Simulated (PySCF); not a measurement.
**Run report: C₆H₁₄OSi, geometry relaxation**

System: C₆H₁₄OSi, SMILES C=C(O[SiH3])C(C)(C)C.
Method: PBE0-D3(BJ)/def2-SVP geometry optimisation, gas phase (PySCF 2.14.0).

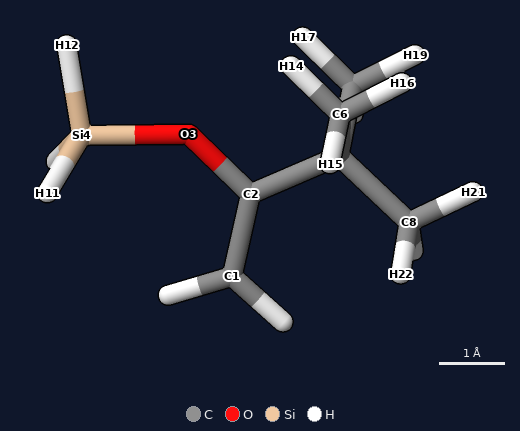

Figure 1. The starting structure (stick view, seen at a tilt; atoms are numbered from 1 in the order of the input). Bond lengths as drawn: C–C 1.35 to 1.54 Å, C–H 1.05 to 1.11 Å, C–O 1.34 Å, H–Si 1.43 to 1.45 Å and O–Si 1.67 Å.

Results in brief:

```json
{"quantity": "outcome", "value": "converged"}
{"quantity": "total energy", "value": "−600.999108 hartree"}
{"quantity": "dipole moment", "value": "0.16 D"}
{"quantity": "point group", "value": "Cs"}
{"quantity": "hardware", "value": "1 CPU thread, shared host"}
{"quantity": "wall time", "value": "3.4 min"}
{"quantity": "peak memory", "value": "0.76 GiB"}
```

The input:
```
{"job": {"xc": "PBE0", "basis": "def2-SVP", "d3": "d3bj", "grid": 1, "shake": 0.01, "kind": "geom"}, "charge": 0, "multiplicity": 1}
C      0.813820    -1.781330    -0.341250
C      0.488360    -0.507870    -0.038300
O      1.395900     0.364400     0.432530
Si     3.038520     0.293850     0.746960
C     -0.880270     0.135830    -0.163180
C     -0.756450     1.376540    -1.064810
C     -1.304290     0.581450     1.250970
C     -1.906680    -0.804410    -0.737200
H      1.794860    -2.119660    -0.205600
H      0.061440    -2.447200    -0.710950
H      3.758550    -0.019060    -0.452770
H      3.215150     1.655180     1.226820
H      3.277600    -0.703270     1.762870
H     -0.033070     2.068230    -0.657470
H     -0.445580     1.061630    -2.061060
H     -1.710530     1.896980    -1.127680
H     -0.576640     1.269950     1.678470
H     -1.422110    -0.275110     1.910220
H     -2.274510     1.087800     1.205300
H     -2.077340    -1.672560    -0.088220
H     -2.894540    -0.295490    -0.816240
H     -1.627290    -1.161510    -1.735930
```

The first line tells a small driver script what to run in PySCF; the rest is the geometry in Å.

Command:
```bash
OMP_NUM_THREADS=1 python <driver script> task.json out
```

Log:
```
step   0  E = -600.99068885  max force = 0.033108
step   1  E = -600.99878854  max force = 0.008123
step   2  E = -600.99876615  max force = 0.006763
step   3  E = -600.99904839  max force = 0.002407
step   4  E = -600.99908949  max force = 0.000585
step   5  E = -600.99910227  max force = 0.000532
step   6  E = -600.99910804  max force = 0.000135
optimisation converged
```

Trajectory as extended XYZ (Å, eV, eV/Å), 7 frames, from step=0 to step=6:
```
22
Properties=species:S:1:pos:R:3:forces:R:3 step=0 energy=-16353.78963
C     0.8138   -1.7813   -0.3412   -1.5822   1.5814   0.1025
C     0.4884   -0.5079   -0.0383    0.1776  -0.6925  -0.2846
O     1.3959    0.3644    0.4325   -0.1551   0.3657   0.0285
Si    3.0385    0.2939    0.7470   -1.3899   0.3614   0.1309
C    -0.8803    0.1358   -0.1632    0.2893   0.4745   0.4374
C    -0.7564    1.3765   -1.0648   -0.1189  -0.6585   0.2556
C    -1.3043    0.5815    1.2510   -0.1979   0.0196  -0.5538
C    -1.9067   -0.8044   -0.7372   -0.8426  -0.0702  -0.0293
H     1.7949   -2.1197   -0.2056    1.7025  -0.7310   0.1920
H     0.0614   -2.4472   -0.7109   -0.3555  -0.5295  -0.2483
H     3.7586   -0.0191   -0.4528    0.7294  -0.2061  -0.9608
H     3.2151    1.6552    1.2268    0.5435   0.5492   0.2435
H     3.2776   -0.7033    1.7629    0.3491  -0.6598   0.7182
H    -0.0331    2.0682   -0.6575    0.5152   0.3779   0.1514
H    -0.4456    1.0616   -2.0611    0.0996   0.0784  -0.3903
H    -1.7105    1.8970   -1.1277   -0.4082   0.1199  -0.0960
H    -0.5766    1.2699    1.6785    0.2396   0.1595   0.1457
H    -1.4221   -0.2751    1.9102    0.0558  -0.3784   0.3072
H    -2.2745    1.0878    1.2053   -0.1751   0.1531  -0.0279
H    -2.0773   -1.6726   -0.0882    0.0997  -0.1735   0.0490
H    -2.8945   -0.2955   -0.8162    0.4075  -0.1044  -0.0553
H    -1.6273   -1.1615   -1.7359    0.0166  -0.0369  -0.1156
22
Properties=species:S:1:pos:R:3:forces:R:3 step=1 energy=-16354.01003
C     0.4519   -2.2838   -0.8011    0.4177  -0.1417   0.1013
C     0.0824   -1.0371   -0.4855   -0.0749   0.1165   0.0442
O     0.9382   -0.1102    0.0198    0.0133  -0.0072   0.0217
Si    2.5731   -0.2338    0.3686    0.0890  -0.1496  -0.1401
C    -1.3115   -0.4510   -0.6319   -0.0379  -0.0684  -0.0609
C    -1.2214    0.7540   -1.5761    0.0368   0.1012   0.0056
C    -1.7887    0.0145    0.7494    0.0353  -0.0091   0.0960
C    -2.3035   -1.4672   -1.1941    0.0457   0.0667  -0.0264
H     1.4885   -2.6321   -0.6534   -0.3214   0.1119  -0.0668
H    -0.2620   -3.0003   -1.2002   -0.0085  -0.0101  -0.0141
H     3.3472   -0.5668   -0.8736   -0.0627  -0.0039   0.1281
H     2.9699    1.1075    0.8672   -0.0189   0.0244   0.0285
H     2.8214   -1.2776    1.4137   -0.0194   0.0508  -0.0711
H    -0.4952    1.4880   -1.1947   -0.0477  -0.0204  -0.0401
H    -0.9019    0.4460   -2.5843   -0.0097  -0.0042   0.0239
H    -2.2014    1.2498   -1.6605    0.0004  -0.0158  -0.0086
H    -1.0749    0.7248    1.1928   -0.0352  -0.0282  -0.0204
H    -1.8963   -0.8407    1.4366    0.0198   0.0328  -0.0215
H    -2.7674    0.5120    0.6704   -0.0150   0.0036  -0.0185
H    -2.3980   -2.3453   -0.5415    0.0055  -0.0724   0.0545
H    -3.2992   -1.0068   -1.2747   -0.0124   0.0192  -0.0169
H    -2.0093   -1.8106   -2.1976    0.0001   0.0038   0.0017
22
Properties=species:S:1:pos:R:3:forces:R:3 step=2 energy=-16354.00942
C     0.4854   -2.2450   -0.7821   -0.1930  -0.1671  -0.0929
C     0.0807   -1.0052   -0.4781    0.2684  -0.1198   0.0245
O     0.9547   -0.0957    0.0243   -0.1979   0.3478   0.0551
Si    2.5869   -0.2810    0.3556    0.0259  -0.0162  -0.0230
C    -1.3204   -0.4363   -0.6300    0.0827   0.0020   0.0109
C    -1.2536    0.7678   -1.5808    0.0287   0.0002   0.0210
C    -1.8081    0.0256    0.7499    0.0145  -0.0040   0.0181
C    -2.2914   -1.4719   -1.1900    0.0146  -0.0182   0.0054
H     1.5233   -2.5608   -0.6358   -0.0672   0.0076  -0.0128
H    -0.2068   -2.9822   -1.1831    0.0047  -0.0305  -0.0140
H     3.3391   -0.6378   -0.8850   -0.0050  -0.0032   0.0163
H     3.0306    1.0423    0.8669   -0.0097   0.0013   0.0052
H     2.7996   -1.3396    1.3870    0.0025  -0.0001  -0.0046
H    -0.5462    1.5217   -1.2080    0.0051   0.0033   0.0036
H    -0.9277    0.4582   -2.5857    0.0007  -0.0023   0.0013
H    -2.2449    1.2391   -1.6704   -0.0033  -0.0121   0.0003
H    -1.1108    0.7517    1.1904    0.0071   0.0079  -0.0014
H    -1.8984   -0.8273    1.4405    0.0101   0.0043  -0.0026
H    -2.7969    0.5028    0.6646    0.0007  -0.0026  -0.0048
H    -2.3710   -2.3509   -0.5321    0.0040   0.0037  -0.0041
H    -3.2950   -1.0285   -1.2778    0.0044   0.0025  -0.0042
H    -1.9870   -1.8136   -2.1909    0.0019  -0.0042   0.0023
22
Properties=species:S:1:pos:R:3:forces:R:3 step=3 energy=-16354.01710
C     0.4607   -2.2594   -0.7934   -0.0796   0.0822  -0.0047
C     0.0870   -1.0104   -0.4801   -0.0133  -0.0673  -0.0355
O     0.9466   -0.0862    0.0214   -0.0648   0.0352  -0.0297
Si    2.5787   -0.2647    0.3568    0.0421   0.0187   0.0460
C    -1.3104   -0.4381   -0.6283    0.0061   0.0104   0.0095
C    -1.2462    0.7664   -1.5798   -0.0070  -0.0402   0.0172
C    -1.7924    0.0245    0.7539   -0.0237   0.0041  -0.0279
C    -2.2809   -1.4747   -1.1856   -0.0595  -0.0071   0.0212
H     1.4881   -2.5976   -0.6627    0.1238  -0.0442   0.0250
H    -0.2508   -2.9791   -1.1939    0.0171   0.0215   0.0100
H     3.3373   -0.6232   -0.8747    0.0211  -0.0073  -0.0470
H     3.0112    1.0619    0.8712   -0.0011  -0.0115  -0.0082
H     2.7893   -1.3201    1.3887    0.0084  -0.0288   0.0269
H    -0.5400    1.5227   -1.2116    0.0173   0.0097   0.0211
H    -0.9227    0.4548   -2.5846    0.0049  -0.0018  -0.0133
H    -2.2389    1.2343   -1.6682   -0.0056  -0.0037  -0.0023
H    -1.0946    0.7519    1.1899    0.0142   0.0199   0.0018
H    -1.8777   -0.8272    1.4457    0.0019  -0.0143   0.0093
H    -2.7824    0.5002    0.6709    0.0042  -0.0066   0.0085
H    -2.3582   -2.3541   -0.5260   -0.0065   0.0437  -0.0288
H    -3.2848   -1.0315   -1.2738    0.0041  -0.0116  -0.0005
H    -1.9769   -1.8170   -2.1864   -0.0042  -0.0009   0.0014
22
Properties=species:S:1:pos:R:3:forces:R:3 step=4 energy=-16354.01822
C     0.4681   -2.2612   -0.7934    0.0158   0.0183   0.0107
C     0.0863   -1.0148   -0.4828   -0.0163  -0.0271  -0.0061
O     0.9426   -0.0864    0.0178   -0.0075   0.0268  -0.0011
Si    2.5764   -0.2613    0.3551    0.0301  -0.0238   0.0011
C    -1.3122   -0.4421   -0.6290   -0.0090  -0.0118  -0.0046
C    -1.2420    0.7621   -1.5779    0.0026   0.0160  -0.0021
C    -1.7901    0.0222    0.7537    0.0032   0.0017   0.0100
C    -2.2927   -1.4707   -1.1859    0.0099   0.0072   0.0023
H     1.4999   -2.5957   -0.6555   -0.0063   0.0020  -0.0037
H    -0.2379   -2.9852   -1.1942   -0.0107  -0.0023  -0.0008
H     3.3357   -0.6180   -0.8802   -0.0033   0.0002   0.0024
H     3.0068    1.0662    0.8667   -0.0023   0.0007   0.0003
H     2.7912   -1.3169    1.3893   -0.0010   0.0018  -0.0048
H    -0.5311    1.5130   -1.2055   -0.0066  -0.0011  -0.0025
H    -0.9194    0.4515   -2.5838    0.0007   0.0016   0.0009
H    -2.2323    1.2355   -1.6654   -0.0007  -0.0007  -0.0047
H    -1.0880    0.7479    1.1877   -0.0056   0.0006  -0.0029
H    -1.8764   -0.8298    1.4458    0.0044   0.0018   0.0017
H    -2.7785    0.5011    0.6741   -0.0018  -0.0041   0.0001
H    -2.3767   -2.3488   -0.5281    0.0000  -0.0075   0.0056
H    -3.2934   -1.0205   -1.2715    0.0020   0.0031  -0.0008
H    -1.9941   -1.8147   -2.1877    0.0025  -0.0033  -0.0011
22
Properties=species:S:1:pos:R:3:forces:R:3 step=5 energy=-16354.01857
C     0.4687   -2.2565   -0.7925   -0.0009  -0.0091  -0.0030
C     0.0868   -1.0102   -0.4826    0.0043  -0.0146   0.0022
O     0.9450   -0.0822    0.0163   -0.0124   0.0274  -0.0028
Si    2.5790   -0.2673    0.3515    0.0136  -0.0142   0.0022
C    -1.3126   -0.4398   -0.6280   -0.0008  -0.0015   0.0006
C    -1.2465    0.7643   -1.5779    0.0020   0.0041   0.0016
C    -1.7910    0.0241    0.7550    0.0048  -0.0007   0.0018
C    -2.2899   -1.4718   -1.1835    0.0002   0.0046  -0.0017
H     1.5005   -2.5917   -0.6572   -0.0044   0.0038  -0.0007
H    -0.2388   -2.9805   -1.1909   -0.0010  -0.0019  -0.0004
H     3.3344   -0.6274   -0.8850   -0.0015   0.0015   0.0007
H     3.0169    1.0572    0.8643   -0.0005   0.0006  -0.0004
H     2.7886   -1.3254    1.3841   -0.0010   0.0017  -0.0035
H    -0.5388    1.5184   -1.2060   -0.0025   0.0001   0.0000
H    -0.9222    0.4542   -2.5834    0.0015   0.0006   0.0015
H    -2.2386    1.2337   -1.6667   -0.0005  -0.0011  -0.0019
H    -1.0922    0.7538    1.1871   -0.0019   0.0020  -0.0016
H    -1.8722   -0.8275    1.4484    0.0041   0.0016   0.0010
H    -2.7820    0.4977    0.6759   -0.0018  -0.0030   0.0005
H    -2.3715   -2.3494   -0.5245   -0.0013  -0.0023   0.0034
H    -3.2917   -1.0242   -1.2701   -0.0004   0.0017  -0.0006
H    -1.9899   -1.8164   -2.1848    0.0004  -0.0012   0.0012
22
Properties=species:S:1:pos:R:3:forces:R:3 step=6 energy=-16354.01873
C     0.4686   -2.2540   -0.7929   -0.0034   0.0000  -0.0019
C     0.0873   -1.0074   -0.4835   -0.0023  -0.0028   0.0011
O     0.9465   -0.0780    0.0123   -0.0013   0.0024  -0.0064
Si    2.5806   -0.2729    0.3456   -0.0028   0.0007   0.0041
C    -1.3127   -0.4381   -0.6265    0.0022   0.0049   0.0033
C    -1.2500    0.7659   -1.5771    0.0004  -0.0036   0.0019
C    -1.7889    0.0259    0.7573    0.0023  -0.0006  -0.0025
C    -2.2899   -1.4714   -1.1796   -0.0039   0.0006  -0.0016
H     1.5010   -2.5874   -0.6600    0.0024  -0.0070  -0.0011
H    -0.2394   -2.9792   -1.1885    0.0026   0.0012   0.0009
H     3.3324   -0.6358   -0.8919    0.0012   0.0017  -0.0026
H     3.0255    1.0489    0.8596    0.0014  -0.0003  -0.0013
H     2.7849   -1.3333    1.3765    0.0000  -0.0005  -0.0003
H    -0.5447    1.5224   -1.2057    0.0003   0.0010   0.0014
H    -0.9248    0.4562   -2.5824    0.0017   0.0001   0.0004
H    -2.2436    1.2322   -1.6665   -0.0003  -0.0009   0.0002
H    -1.0923    0.7599    1.1856    0.0001   0.0026  -0.0004
H    -1.8633   -0.8247    1.4525    0.0026   0.0005   0.0015
H    -2.7825    0.4943    0.6805   -0.0010  -0.0020   0.0015
H    -2.3706   -2.3482   -0.5191   -0.0013   0.0025   0.0002
H    -3.2919   -1.0243   -1.2662   -0.0004  -0.0002   0.0001
H    -1.9904   -1.8175   -2.1805   -0.0003  -0.0003   0.0016
```

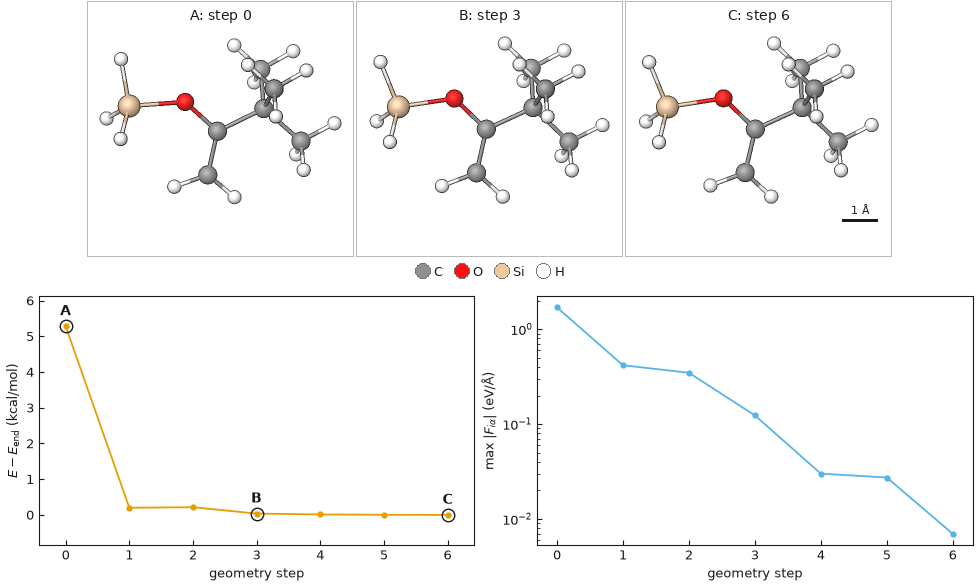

Figure 2. Frames of the relaxation (ball-and-stick view, seen at a tilt) above the curves, on which the letters mark them (steps are counted from 0).

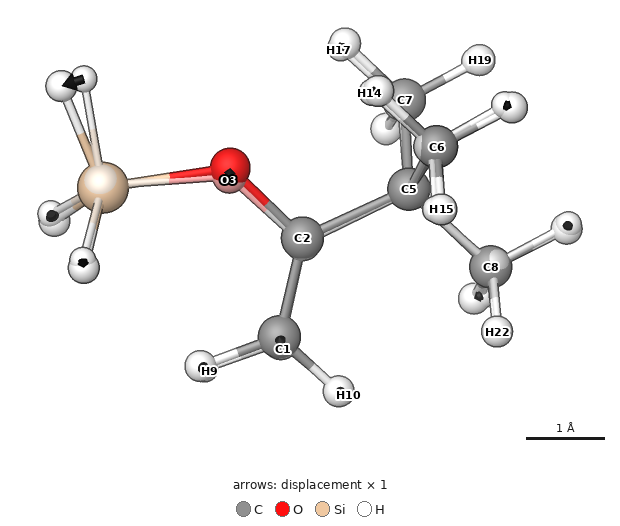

Figure 3. Start (faint) and end (solid) with the displacements as black arrows, at true length (ball-and-stick view, seen at a tilt). The two geometries are laid on each other by the best rigid fit. The energy falls by 5.28 kcal/mol in 6 geometry steps. The largest force component goes from 1.7 to 0.007 eV/Å. The atom that moves furthest after the best rigid fit is H12 (0.31 Å). Largest moves by element: H 0.31 Å, O 0.11 Å, C 0.10 Å, Si 0.07 Å. Distances before and after: Si4–H11 1.434 → 1.493 Å, Si4–H13 1.443 → 1.493 Å, C1–H9 1.047 → 1.093 Å, Si4–H12 1.454 → 1.486 Å. Among the angles that change: C2–O3–Si4 134.5° → 127.5°, O3–Si4–H12 98.1° → 104.9°, H11–Si4–H12 114.8° → 110.6°. (Atoms are counted from 1 in the order of the input.)

Hardware: one thread of Arm Neoverse N1. The machine was shared with other jobs.
